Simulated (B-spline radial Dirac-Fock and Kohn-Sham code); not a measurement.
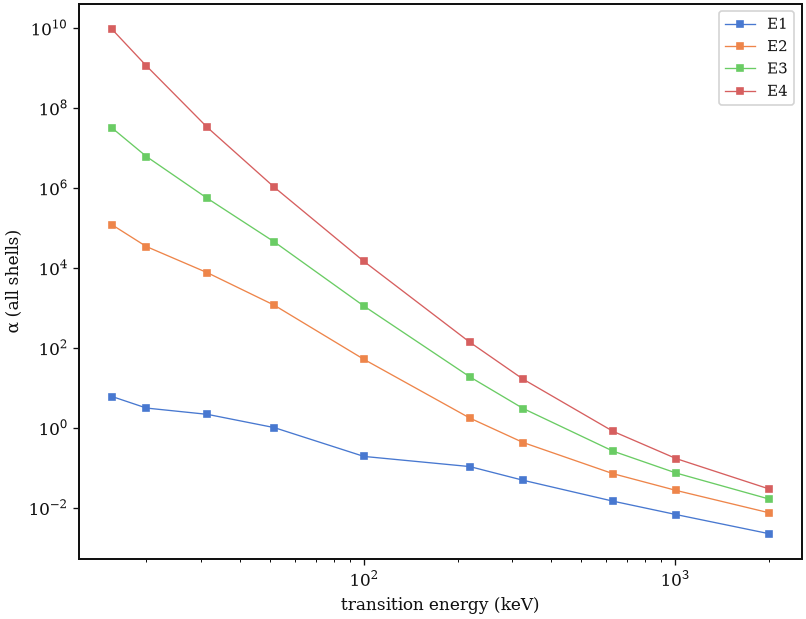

Total internal conversion coefficients against transition energy, at the marked points and joined by straight lines (also across edges). The total sums all shells and leaves out internal pair formation. It refers to bohrium (Z = 107). Level of theory: a Dirac–Hartree–Slater potential of the neutral atom, no hole, surface-current nucleus; calculated with a B-spline radial atomic code.

Q: How do the multipoles rank at 1010 keV?

A: E4 (0.167), E3 (0.0728), E2 (0.0267), E1 (0.00666).

Q: Above what energy does an E1 transition emit more photons than conversion electrons?

A: Between 51.5 and 100 keV, where α drops through 1.
